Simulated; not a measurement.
## Run report: C4H11Ge, geometry relaxation

C4H11Ge, multiplicity 2, computed with wB97X-V/def2-SVP, UKS.

Figures and captions count atoms from 1; the log counts them from 0 in places.

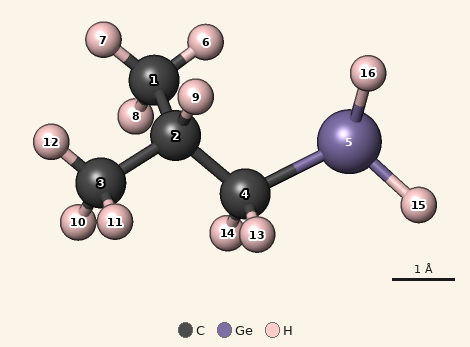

Figure 1. The input geometry (ball-and-stick view, seen at a tilt; atoms are numbered from 1 in the order of the input). Sticks mark near contacts. Bond lengths as drawn: C–C 1.52 to 1.53 Å, C–Ge 1.96 Å, C–H 1.09 to 1.10 Å and Ge–H 1.54 Å.

**Summary**

- outcome: converged
- total energy: −2235.397643 hartree
- basis functions: 143
- largest force: 0.007 eV/Å
- ⟨S²⟩: 0.751
- SCF solution under orbital rotations: stable
- dipole moment: 0.94 D
- hardware: 8 threads of Arm Neoverse V1, 24 GiB of memory available, shared host
- wall time: 33 s (CPU time 4 min)
- peak memory: 0.96 GiB

**Input**
```yaml
crystal:
  periodic: [false, false, false]
  atoms:
    - symbol: C
      position_ang: [-1.065300, 0.017030, 1.152400]
    - symbol: C
      position_ang: [0.340480, -0.122320, 0.586260]
    - symbol: C
      position_ang: [1.025400, -1.359130, 1.152850]
    - symbol: C
      position_ang: [0.339950, -0.164700, -0.940670]
    - symbol: Ge
      position_ang: [-0.357840, 1.442150, -1.825170]
    - symbol: H
      position_ang: [-1.552680, 0.937300, 0.820530]
    - symbol: H
      position_ang: [-1.049160, 0.026690, 2.244940]
    - symbol: H
      position_ang: [-1.693240, -0.822160, 0.835830]
    - symbol: H
      position_ang: [0.919680, 0.755880, 0.900570]
    - symbol: H
      position_ang: [0.479460, -2.264940, 0.870230]
    - symbol: H
      position_ang: [2.047150, -1.455690, 0.777150]
    - symbol: H
      position_ang: [1.069230, -1.323890, 2.244770]
    - symbol: H
      position_ang: [1.359330, -0.310640, -1.311300]
    - symbol: H
      position_ang: [-0.243350, -1.023440, -1.291830]
    - symbol: H
      position_ang: [0.040890, 1.437230, -3.312590]
    - symbol: H
      position_ang: [0.232900, 2.701760, -1.161270]
basis:
  gaussian: {orbitals: def2-SVP}
magnetization: {spin_polarized: true, initial_magnetization: 1}
hamiltonian: {xc: {name: wB97X-V}}
relax: {}
```

Command:
```bash
dft run run.yaml --threads 8 --pin off --max-ram 17400MiB --events-out events.jsonl --progress --plain --runs-dir runs
```

**Log**
```
The last accepted step is kept in runs//last_step.txt (removed where the run ends without a failure and the disk answers)
Functional definition: wB97X-V
  name "wB97X-V"
  parameter omega = 0.3/bohr
  parameter cx = 0.167
  parameter cx1 = 0.603
  parameter cx2 = 1.194
  parameter css0 = 0.556
  parameter css1 = -0.257
  parameter cos0 = 1.219
  parameter cos1 = -1.850
  parameter b = 6.0
  parameter c = 0.01
  exchange = spin_sum(e_x_unif_sr(omega)*poly(b97_u_x, 1 - cx, cx1, cx2)) + cx*exact_x_sr(omega) + exact_x_lr(omega)
  correlation = spin_sum(e_c_pw_same_spin*poly(b97_u_same, css0, css1))
      + integral(e_c_pw_opposite_spin*poly(b97_u_opposite, cos0, cos1)) + vv10(b, c)
1614 factors; integrals over basis functions are off by at most 3.4e-4 eV
497 factors; integrals over basis functions are off by at most 4.3e-7 eV
mean field evaluation 1: about -60824.0244 eV, gradient 2.9e1 eV
mean field evaluation 2: about -60825.9281 eV, gradient 2.3e1 eV
mean field evaluation 4: about -60828.2145 eV, gradient 1.1e0 eV
mean field evaluation 8: about -60828.2438 eV, gradient 3.7e-2 eV
mean field evaluation 16: about -60828.2438 eV, gradient 7.5e-5 eV
mean field -60828.24377629 eV, -2235.3967279143 hartree, gradient 7.5e-5 eV, S^2 0.751169; 0 other end points of the search recorded, 0 dependent functions left out
the calculation of the forces begins
reference -60828.24377468 eV, -2235.3967278549 hartree; 34, 33 occupied and 109, 110 virtual orbitals, 1614 factors
relax step   1: F+E_penalty+E_count = -60828.24377629 eV  Δ(F+E_penalty+E_count) = +0.000e0 eV  max|allowed force component| = 3.590e-1 eV/Å  Δτ_max = 0.0000 Å  (30 SCF iters, accepted)
these checks for a lower state are left out or cut short: starts, cluster_reference, orbital_swaps, neighbouring_geometries, increment
1614 factors; integrals over basis functions are off by at most 3.6e-4 eV
497 factors; integrals over basis functions are off by at most 4.3e-7 eV
mean field -60828.26626993 eV, -2235.3975545403 hartree, gradient 3.0e-5 eV, S^2 0.751192; 0 other end points of the search recorded, 0 dependent functions left out
the calculation of the forces begins
reference -60828.26626831 eV, -2235.3975544807 hartree; 34, 33 occupied and 109, 110 virtual orbitals, 1614 factors
relax step   2: F+E_penalty+E_count = -60828.26626993 eV  Δ(F+E_penalty+E_count) = -2.249e-2 eV  max|allowed force component| = 1.102e-1 eV/Å  Δτ_max = 0.0325 Å  (32 SCF iters, accepted)
these checks for a lower state are left out or cut short: starts, cluster_reference, orbital_swaps, neighbouring_geometries, increment
1614 factors; integrals over basis functions are off by at most 3.6e-4 eV
497 factors; integrals over basis functions are off by at most 4.3e-7 eV
mean field -60828.26858829 eV, -2235.3976397382 hartree, gradient 1.4e-5 eV, S^2 0.751183; 0 other end points of the search recorded, 0 dependent functions left out
the calculation of the forces begins
reference -60828.26858666 eV, -2235.3976396784 hartree; 34, 33 occupied and 109, 110 virtual orbitals, 1614 factors
relax step   3: F+E_penalty+E_count = -60828.26858829 eV  Δ(F+E_penalty+E_count) = -2.318e-3 eV  max|allowed force component| = 1.337e-2 eV/Å  Δτ_max = 0.0122 Å  (30 SCF iters, accepted)
these checks for a lower state are left out or cut short: starts, cluster_reference, orbital_swaps, neighbouring_geometries, increment
1614 factors; integrals over basis functions are off by at most 3.6e-4 eV
497 factors; integrals over basis functions are off by at most 4.3e-7 eV
mean field evaluation 32: about -60828.2687 eV, gradient 7.4e-5 eV
mean field -60828.26867413 eV, -2235.3976428929 hartree, gradient 7.7e-5 eV, S^2 0.751184; 0 other end points of the search recorded, 0 dependent functions left out
the calculation of the forces begins
reference -60828.26867250 eV, -2235.3976428331 hartree; 34, 33 occupied and 109, 110 virtual orbitals, 1614 factors
relax step   4: F+E_penalty+E_count = -60828.26867413 eV  Δ(F+E_penalty+E_count) = -8.584e-5 eV  max|allowed force component| = 5.672e-3 eV/Å  Δτ_max = 0.0035 Å  (25 SCF iters, accepted)
```

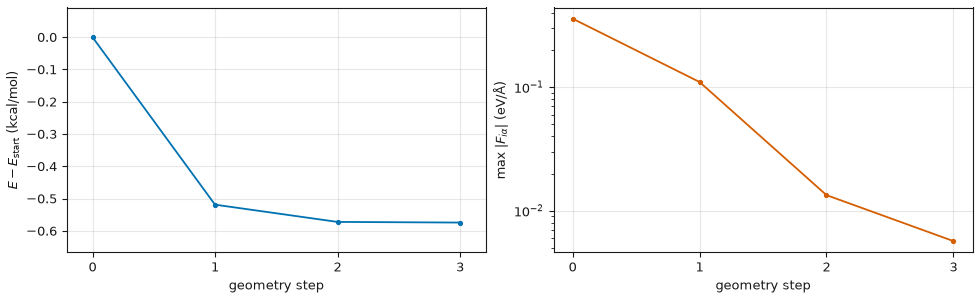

Figure 2. Progress of the relaxation, step by step (the first geometry is step 0 here and step 1 in the log).

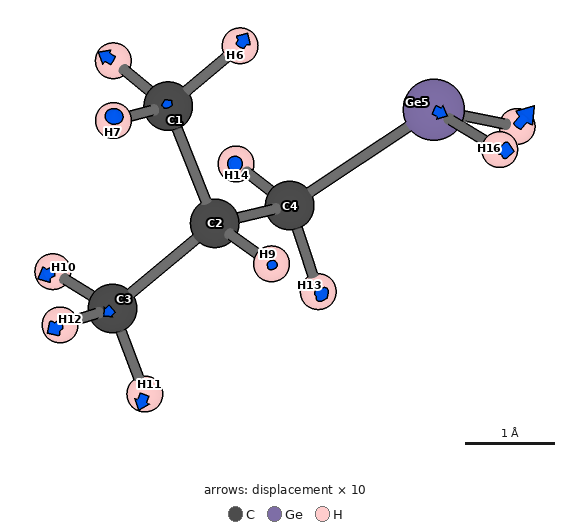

Figure 3. The starting structure with the displacements as blue arrows, magnified 10 times (ball-and-stick view, seen at a tilt). The two geometries are laid on each other by the best rigid fit. Over 3 geometry steps the energy falls by 0.57 kcal/mol. Largest force component: 0.36 eV/Å at the start, 0.0057 eV/Å at the end. The largest move after the best rigid fit is that of H15, 0.033 Å. Largest moves by element: H 0.033 Å, Ge 0.018 Å, C 0.014 Å. Among the contacts that change: C4–H13 1.094 → 1.106 Å, C1–H6 1.093 → 1.104 Å, C1–C2 1.522 → 1.532 Å, C2–H9 1.098 → 1.108 Å. (Atoms are counted from 1 in the order of the input.)

```
1614 factors; integrals over basis functions are off by at most 3.6e-4 eV
497 factors; integrals over basis functions are off by at most 4.3e-7 eV
mean field -60828.26867413 eV, -2235.3976428929 hartree, gradient 7.7e-5 eV, S^2 0.751184; 1 other end points of the search recorded, 0 dependent functions left out
the calculation of the forces begins
reference -60828.26867250 eV, -2235.3976428331 hartree; 34, 33 occupied and 109, 110 virtual orbitals, 1614 factors
Total energy: -60828.26867250 eV, -2235.3976428331 hartree
Atom 0 at    -1.074339     0.017821     1.156735 Å, force    -0.005007    -0.000375     0.002212 eV/Å
Atom 1 at     0.341199    -0.125413     0.588700 Å, force     0.000544     0.004034     0.001467 eV/Å
Atom 2 at     1.032210    -1.368780     1.160926 Å, force     0.001918    -0.003843    -0.001173 eV/Å
Atom 3 at     0.339734    -0.166994    -0.947805 Å, force    -0.000239    -0.005672    -0.003844 eV/Å
Atom 4 at    -0.346933     1.454791    -1.832045 Å, force     0.001641     0.004091     0.004149 eV/Å
Atom 5 at    -1.565430     0.942915     0.807709 Å, force     0.000281    -0.002666    -0.000452 eV/Å
Atom 6 at    -1.060443     0.042664     2.259225 Å, force     0.000002     0.000582    -0.003088 eV/Å
Atom 7 at    -1.707243    -0.833168     0.846708 Å, force     0.002126     0.000965     0.000130 eV/Å
Atom 8 at     0.925354     0.760776     0.905126 Å, force    -0.001258    -0.001585    -0.000043 eV/Å
Atom 9 at     0.483955    -2.284634     0.876076 Å, force     0.001435     0.002550     0.000491 eV/Å
Atom 10 at     2.064385    -1.464687     0.784207 Å, force    -0.001478     0.001279     0.001508 eV/Å
Atom 11 at     1.075359    -1.331947     2.262723 Å, force    -0.001260     0.001780    -0.002521 eV/Å
Atom 12 at     1.369316    -0.310869    -1.326606 Å, force    -0.001208     0.001310     0.000907 eV/Å
Atom 13 at    -0.244346    -1.035834    -1.303716 Å, force     0.002216     0.000616     0.001216 eV/Å
Atom 14 at     0.021677     1.452723    -3.333967 Å, force    -0.004048    -0.000684    -0.000287 eV/Å
Atom 15 at     0.238442     2.721765    -1.161297 Å, force     0.004335    -0.002381    -0.000672 eV/Å
Dipole moment:     0.059662    -0.149209     0.111304 e Å
```

**Trajectory as extended XYZ (Å, eV, eV/Å), 4 frames, from step=1 to step=4**
```
16
Properties=species:S:1:pos:R:3:forces:R:3 step=1 energy=-60828.24378
C    -1.0653    0.0170    1.1524    0.0676  -0.0274  -0.0060
C     0.3405   -0.1223    0.5863   -0.0461  -0.0457  -0.0347
C     1.0254   -1.3591    1.1528   -0.0104   0.0553  -0.0123
C     0.3399   -0.1647   -0.9407   -0.2181   0.1714   0.0487
Ge   -0.3578    1.4422   -1.8252    0.0281   0.0351  -0.0212
H    -1.5527    0.9373    0.8205   -0.1661   0.3214  -0.1212
H    -1.0492    0.0267    2.2449   -0.0085   0.0108   0.3525
H    -1.6932   -0.8222    0.8358   -0.2035  -0.2649  -0.0961
H     0.9197    0.7559    0.9006    0.1744   0.2608   0.0948
H     0.4795   -2.2649    0.8702   -0.1671  -0.2887  -0.0868
H     2.0471   -1.4557    0.7772    0.3293  -0.0390  -0.1091
H     1.0692   -1.3239    2.2448    0.0216   0.0061   0.3410
H     1.3593   -0.3106   -1.3113    0.3590  -0.0246  -0.1806
H    -0.2434   -1.0234   -1.2918   -0.1493  -0.2943  -0.1007
H     0.0409    1.4372   -3.3126   -0.0210   0.0010  -0.1366
H     0.2329    2.7018   -1.1613    0.0100   0.1228   0.0684
16
Properties=species:S:1:pos:R:3:forces:R:3 step=2 energy=-60828.26627
C    -1.0724    0.0168    1.1579   -0.0059  -0.0137   0.0009
C     0.3394   -0.1268    0.5890    0.0110   0.0352  -0.0057
C     1.0307   -1.3670    1.1595   -0.0056  -0.0073  -0.0057
C     0.3379   -0.1679   -0.9448   -0.0143   0.0648  -0.0263
Ge   -0.3367    1.4534   -1.8359   -0.0956   0.0266   0.0034
H    -1.5617    0.9423    0.8163   -0.0369   0.0763  -0.0369
H    -1.0576    0.0351    2.2579    0.0024   0.0026   0.0866
H    -1.7057   -0.8294    0.8447   -0.0521  -0.0662  -0.0228
H     0.9224    0.7575    0.9037    0.0468   0.0695   0.0289
H     0.4827   -2.2806    0.8770   -0.0408  -0.0757  -0.0203
H     2.0595   -1.4638    0.7814    0.0812  -0.0045  -0.0289
H     1.0762   -1.3301    2.2586    0.0016   0.0058   0.0854
H     1.3646   -0.3086   -1.3227    0.1102  -0.0400  -0.0251
H    -0.2434   -1.0362   -1.2989   -0.0471  -0.0502  -0.0423
H     0.0269    1.4493   -3.3394    0.0189   0.0002   0.0224
H     0.2302    2.7271   -1.1616    0.0264  -0.0234  -0.0135
16
Properties=species:S:1:pos:R:3:forces:R:3 step=3 energy=-60828.26859
C    -1.0743    0.0185    1.1565   -0.0123  -0.0024   0.0094
C     0.3413   -0.1247    0.5889    0.0071  -0.0056  -0.0036
C     1.0323   -1.3684    1.1601    0.0042  -0.0120   0.0119
C     0.3404   -0.1672   -0.9474   -0.0035  -0.0005  -0.0106
Ge   -0.3480    1.4537   -1.8314    0.0134   0.0059  -0.0024
H    -1.5648    0.9445    0.8086    0.0027  -0.0070   0.0016
H    -1.0608    0.0416    2.2593   -0.0003   0.0020  -0.0107
H    -1.7078   -0.8318    0.8451    0.0078   0.0067   0.0015
H     0.9258    0.7615    0.9055   -0.0048  -0.0063  -0.0024
H     0.4836   -2.2844    0.8756    0.0042   0.0104   0.0016
H     2.0644   -1.4648    0.7827   -0.0079   0.0036   0.0034
H     1.0762   -1.3318    2.2620   -0.0004  -0.0002  -0.0064
H     1.3701   -0.3126   -1.3260   -0.0121   0.0072   0.0015
H    -0.2451   -1.0350   -1.3038    0.0073  -0.0025   0.0082
H     0.0242    1.4507   -3.3325   -0.0077   0.0029  -0.0024
H     0.2353    2.7216   -1.1605    0.0024  -0.0022  -0.0006
16
Properties=species:S:1:pos:R:3:forces:R:3 step=4 energy=-60828.26867
C    -1.0743    0.0178    1.1567   -0.0050  -0.0004   0.0022
C     0.3412   -0.1254    0.5887    0.0005   0.0040   0.0015
C     1.0322   -1.3688    1.1609    0.0019  -0.0038  -0.0012
C     0.3397   -0.1670   -0.9478   -0.0002  -0.0057  -0.0038
Ge   -0.3469    1.4548   -1.8320    0.0016   0.0041   0.0041
H    -1.5654    0.9429    0.8077    0.0003  -0.0027  -0.0005
H    -1.0604    0.0427    2.2592    0.0000   0.0006  -0.0031
H    -1.7072   -0.8332    0.8467    0.0021   0.0010   0.0001
H     0.9254    0.7608    0.9051   -0.0013  -0.0016   0.0000
H     0.4840   -2.2846    0.8761    0.0014   0.0026   0.0005
H     2.0644   -1.4647    0.7842   -0.0015   0.0013   0.0015
H     1.0754   -1.3319    2.2627   -0.0013   0.0018  -0.0025
H     1.3693   -0.3109   -1.3266   -0.0012   0.0013   0.0009
H    -0.2443   -1.0358   -1.3037    0.0022   0.0006   0.0012
H     0.0217    1.4527   -3.3340   -0.0040  -0.0007  -0.0003
H     0.2384    2.7218   -1.1613    0.0043  -0.0024  -0.0007
```

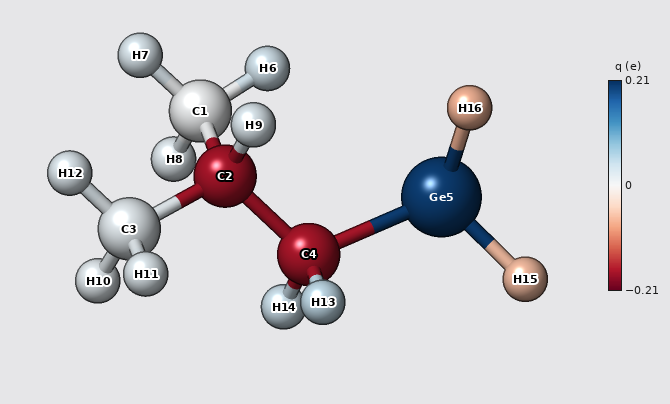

Figure 4. Mulliken charges, as the colour of each atom (ball-and-stick view, seen at a tilt; atoms are numbered from 1 in the order of the input; Mulliken charges depend strongly on the basis). By element: C −0.17 to +0.02, Ge +0.20 and H −0.07 to +0.05 e.
